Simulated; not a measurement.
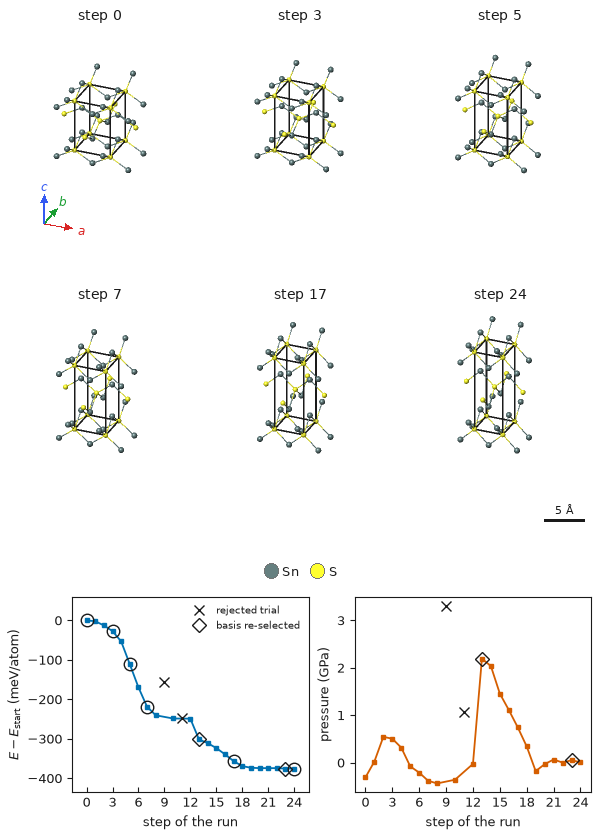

Frames of a relaxation of a crystal of Sn₂S (built on the tetragonal zirconia_137 type), marked on the history of the run. The picture is a ball-and-stick view of the cell of the calculation, seen from a free direction.

Case: anti-tetragonal zirconia type (P4_2/nmc, No. 137).

The calculation used an electronic-structure code, DFT PBE, scalar-relativistic, plane waves, PAW. Settings: plane-wave cutoff 420 eV; k-point mesh 8 × 8 × 6; occupations gaussian; smearing width 0.1 eV; no spin polarisation; cell and atoms relaxed; force threshold 0.01 eV/Å; at most 80 steps.

Q: Describe the path.

A: The run was cut off at its time limit before the relaxation converged, so the last structure is only a point on the way. The largest moves relative to the cell, 0.25 Å, are those of Sn atoms. S stays in place. The volume changes by −2.0 %, with a = b 4.939 → 3.903 Å (−21.0 %), c 7.058 → 11.075 Å (+56.9 %). Near-neighbour distances that change, for instance: S–Sn 2.822 → 2.716 Å. Among the angles between lasting bonds that change: S–Sn–S 122.1° → 91.9°, Sn–S–Sn 122.1° → 91.9°, Sn–S–Sn 103.5° → 118.9°. The space group stays P4_2/nmc (No. 137). Over 20 accepted moves (24 points after the start) the energy falls by 375 meV per atom. Largest force component: 0.061 eV/Å at the start, 0.00039 eV/Å at the end. The pressure goes from −0.31 to 0.01 GPa. The line search rejected the trial steps at points 9, 11 of the run. At 2 points the geometry stayed and the basis and grid were re-selected for the new cell (energy shift of 52.5 meV per atom at most each time). From step 0 to 3: Sn atoms move most (0.21 Å), volume +1.9 %, energy −26.9 meV per atom. From step 3 to 5: Sn atoms move most (0.09 Å), volume −0.4 %, energy −84.0 meV per atom. From step 5 to 7: Sn atoms move most (0.06 Å), volume −3.6 %, energy −108 meV per atom. From step 7 to 17: Sn atoms move most (0.05 Å), volume −1.8 %, energy −138 meV per atom. From step 17 to 24: Sn atoms move most (0.09 Å), volume +1.9 %, energy −19.1 meV per atom.

| step | E − E(0), meV/atom | largest force component, eV/Å | pressure, GPa | volume, Å³/atom | note |
| --- | --- | --- | --- | --- | --- |
| 0 | 0.00 | 0.0614 | -0.31 | 28.700 |  |
| 1 | -1.85 | 0.0521 | 0.02 | 28.528 |  |
| 2 | -12.62 | 0.0194 | 0.55 | 28.757 |  |
| 3 | -26.93 | 0.1130 | 0.51 | 29.252 |  |
| 4 | -53.12 | 0.2413 | 0.32 | 29.455 |  |
| 5 | -110.92 | 0.2373 | -0.08 | 29.145 |  |
| 6 | -169.48 | 0.1622 | -0.21 | 28.667 |  |
| 7 | -218.85 | 0.1380 | -0.38 | 28.108 |  |
| 8 | -240.32 | 0.3300 | -0.44 | 26.990 |  |
| 9 | -156.25 | 1.2198 | 3.31 | 25.702 | rejected |
| 10 | -248.42 | 0.0000 | -0.36 | 26.943 |  |
| 11 | -246.87 | 0.0233 | 1.06 | 26.589 | rejected |
| 12 | -248.86 | 0.0033 | -0.03 | 26.908 |  |
| 13 | -301.36 | 0.0056 | 2.19 | 26.908 | same geometry, new basis |
| 14 | -310.87 | 0.0090 | 2.04 | 26.968 |  |
| 15 | -323.32 | 0.0322 | 1.46 | 27.239 |  |
| 16 | -339.13 | 0.0160 | 1.11 | 27.411 |  |
| 17 | -356.37 | 0.0222 | 0.75 | 27.611 |  |
| 18 | -369.04 | 0.0232 | 0.34 | 27.883 |  |
| 19 | -373.31 | 0.0866 | -0.18 | 28.325 |  |
| 20 | -374.23 | 0.0077 | -0.03 | 28.132 |  |
| 21 | -374.27 | 0.0088 | 0.07 | 28.064 |  |
| 22 | -374.28 | 0.0001 | 0.00 | 28.096 |  |
| 23 | -375.41 | 0.0005 | 0.05 | 28.096 | same geometry, new basis |
| 24 | -375.49 | 0.0004 | 0.01 | 28.122 |  |

Timing: the PBE cell relaxation behind this (6 atoms in its input) was stopped at its time limit after 14 min of wall time on one thread of Intel Xeon Platinum 8488C (Sapphire Rapids), with a peak memory of 0.64 GiB. Launch command: `dft run input.yaml --threads 1 --pin off --max-ram 2560MiB --backend cpu --events-out ev --progress --plain --runs-dir out`. The host was shared, and the program was a development build.
